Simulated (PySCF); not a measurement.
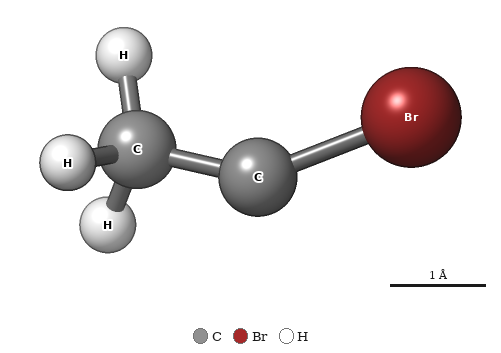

Fig. 1: The structure as given in the input (ball-and-stick view, seen at a tilt).

## Geometry relaxation, with input and output: C₂H₃Br (charge +1)

- system: C₂H₃Br, charge +1, multiplicity 2, SMILES C[C]=[Br+]
- method: PBE0-D3(BJ)/def2-SVP geometry optimisation, gas phase (PySCF 2.14.0)

Input
```
{"job": {"xc": "PBE0", "basis": "def2-SVP", "d3": "d3bj", "grid": 1, "kind": "geom"}, "charge": 1, "multiplicity": 2}
C     -0.782424     0.293937    -0.034351
C      0.556679     0.109347    -0.356961
Br     2.176357     0.634311     0.009282
H     -1.342518     0.534177    -0.956823
H     -1.220446    -0.682525     0.243102
H     -1.002216     1.040266     0.745257
```

The first line tells a small driver script what to run in PySCF; the rest is the geometry in Å.

Run on 1 CPU thread, shared host.

Launch command:
```bash
OMP_NUM_THREADS=1 python <driver script> task.json out
```

The program's output
```
step   0  E = -2650.99217928  max force = 0.028314
step   1  E = -2650.99279533  max force = 0.008102
step   2  E = -2650.99323793  max force = 0.003685
step   3  E = -2650.99335416  max force = 0.000731
step   4  E = -2650.99336610  max force = 0.000732
step   5  E = -2650.99339426  max force = 0.000861
step   6  E = -2650.99342001  max force = 0.000906
step   7  E = -2650.99344209  max force = 0.000819
step   8  E = -2650.99345332  max force = 0.000389
optimisation converged
```

Trajectory as extended XYZ (Å, eV, eV/Å), 9 frames, from step=0 to step=8
```
6
Properties=species:S:1:pos:R:3:forces:R:3 step=0 energy=-72137.17153
C    -0.7824    0.2939   -0.0343   -0.8938   0.4596   0.5640
C     0.5567    0.1094   -0.3570    1.4560  -0.2235  -0.3886
Br    2.1764    0.6343    0.0093   -0.5727  -0.0778  -0.0206
H    -1.3425    0.5342   -0.9568   -0.0311   0.0468  -0.3124
H    -1.2205   -0.6825    0.2431    0.0040  -0.3182   0.0465
H    -1.0022    1.0403    0.7453    0.0376   0.1131   0.1111
6
Properties=species:S:1:pos:R:3:forces:R:3 step=1 energy=-72137.18829
C    -0.7579    0.1673    0.0178   -0.0357  -0.4166  -0.0800
C     0.6146    0.1363   -0.3496   -0.1108   0.3215   0.1349
Br    1.9521    1.2167   -0.1567    0.1764  -0.0907  -0.0620
H    -1.3090    0.3141   -0.9416   -0.0306   0.0494  -0.0296
H    -1.0855   -0.8471    0.3320    0.0327   0.0670   0.0189
H    -1.0282    0.9465    0.7472   -0.0321   0.0695   0.0179
6
Properties=species:S:1:pos:R:3:forces:R:3 step=2 energy=-72137.20033
C    -0.7646    0.1661    0.0188    0.0438  -0.1092  -0.0557
C     0.6107    0.1613   -0.3423   -0.0168   0.1895   0.0574
Br    1.9831    1.2039   -0.1652   -0.0442  -0.1205  -0.0283
H    -1.3157    0.3106   -0.9426    0.0072   0.0196   0.0066
H    -1.0750   -0.8514    0.3337    0.0316   0.0030   0.0213
H    -1.0523    0.9434    0.7467   -0.0216   0.0177  -0.0014
6
Properties=species:S:1:pos:R:3:forces:R:3 step=3 energy=-72137.20350
C    -0.7681    0.1675    0.0196    0.0154   0.0376  -0.0075
C     0.6051    0.1816   -0.3412   -0.0255   0.0084  -0.0238
Br    1.9973    1.1900   -0.1718    0.0112  -0.0055   0.0113
H    -1.3203    0.3080   -0.9417    0.0007  -0.0148   0.0126
H    -1.0572   -0.8547    0.3373    0.0035  -0.0152   0.0103
H    -1.0707    0.9414    0.7468   -0.0052  -0.0105  -0.0028
6
Properties=species:S:1:pos:R:3:forces:R:3 step=4 energy=-72137.20382
C    -0.7686    0.1690    0.0195    0.0065   0.0376   0.0031
C     0.6029    0.1879   -0.3458   -0.0095  -0.0030  -0.0321
Br    2.0008    1.1874   -0.1731    0.0033   0.0004   0.0154
H    -1.3257    0.3044   -0.9392   -0.0036  -0.0189   0.0062
H    -1.0492   -0.8552    0.3397    0.0014  -0.0097   0.0052
H    -1.0741    0.9404    0.7479    0.0019  -0.0064   0.0021
6
Properties=species:S:1:pos:R:3:forces:R:3 step=5 energy=-72137.20459
C    -0.7693    0.1743    0.0183   -0.0234   0.0220   0.0180
C     0.5949    0.2089   -0.3679    0.0270  -0.0203  -0.0443
Br    2.0086    1.1818   -0.1756   -0.0104   0.0115   0.0222
H    -1.3497    0.2878   -0.9280   -0.0102  -0.0205  -0.0029
H    -1.0196   -0.8562    0.3490   -0.0001   0.0033  -0.0032
H    -1.0788    0.9372    0.7534    0.0171   0.0040   0.0102
6
Properties=species:S:1:pos:R:3:forces:R:3 step=6 energy=-72137.20529
C    -0.7699    0.1802    0.0157   -0.0447  -0.0035   0.0138
C     0.5846    0.2345   -0.3993    0.0466  -0.0255  -0.0428
Br    2.0130    1.1785   -0.1768   -0.0166   0.0157   0.0231
H    -1.3827    0.2636   -0.9117   -0.0110  -0.0098  -0.0040
H    -0.9811   -0.8564    0.3601    0.0036   0.0119  -0.0028
H    -1.0777    0.9334    0.7611    0.0222   0.0111   0.0128
6
Properties=species:S:1:pos:R:3:forces:R:3 step=7 energy=-72137.20589
C    -0.7706    0.1845    0.0115   -0.0421  -0.0256  -0.0019
C     0.5746    0.2570   -0.4310    0.0396  -0.0164  -0.0234
Br    2.0119    1.1790   -0.1740   -0.0139   0.0117   0.0142
H    -1.4152    0.2392   -0.8949   -0.0050   0.0071  -0.0010
H    -0.9439   -0.8558    0.3699    0.0080   0.0122   0.0035
H    -1.0706    0.9299    0.7676    0.0135   0.0111   0.0086
6
Properties=species:S:1:pos:R:3:forces:R:3 step=8 energy=-72137.20620
C    -0.7706    0.1836    0.0086   -0.0200  -0.0194  -0.0036
C     0.5733    0.2594   -0.4398    0.0167   0.0010  -0.0050
Br    2.0067    1.1840   -0.1681   -0.0045   0.0033   0.0035
H    -1.4238    0.2340   -0.8916    0.0012   0.0066   0.0016
H    -0.9357   -0.8562    0.3724    0.0043   0.0053   0.0026
H    -1.0638    0.9291    0.7675    0.0024   0.0032   0.0009
```

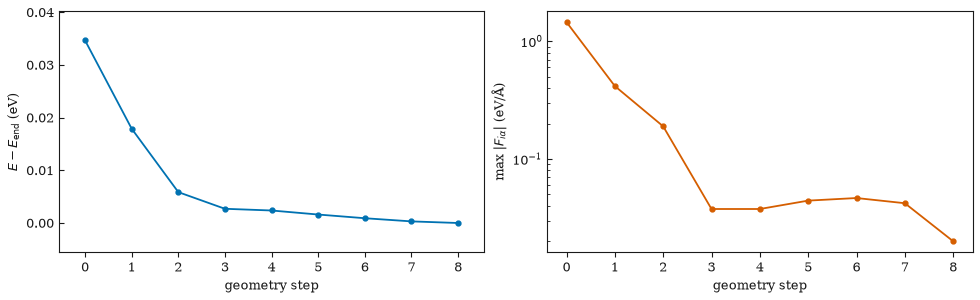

Fig. 2: Progress of the relaxation, step by step (steps are counted from 0).

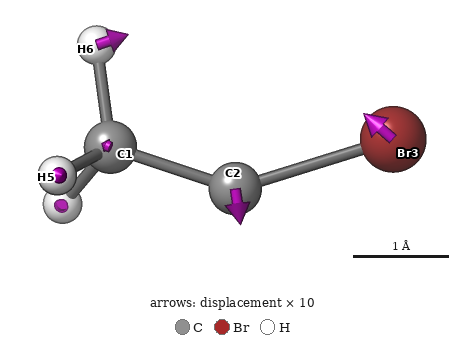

Fig. 3: The starting structure with the displacements as pink arrows, magnified 10 times (ball-and-stick view, seen at a tilt). The two geometries are laid on each other by the best rigid fit. The atom that moves furthest after the best rigid fit is Br3 (0.042 Å). By element the largest moves are Br 0.042 Å, C 0.040 Å, H 0.036 Å. Among the contacts that change: C1–C2 1.390 → 1.419 Å, C2–Br3 1.742 → 1.727 Å, C1–H4 1.106 → 1.113 Å. Among the angles that change: C1–C2–Br3 143.8° → 139.9°. After 8 geometry steps the energy has fallen by 0.035 eV. The largest force component goes from 1.5 to 0.02 eV/Å. (Atoms are counted from 1 in the order of the input.)

Summary

- outcome: converged
- total energy: −2650.993453 hartree
- ⟨S²⟩: 0.756
- point group: Cs
- wall time: 39 s
- peak memory: 0.37 GiB
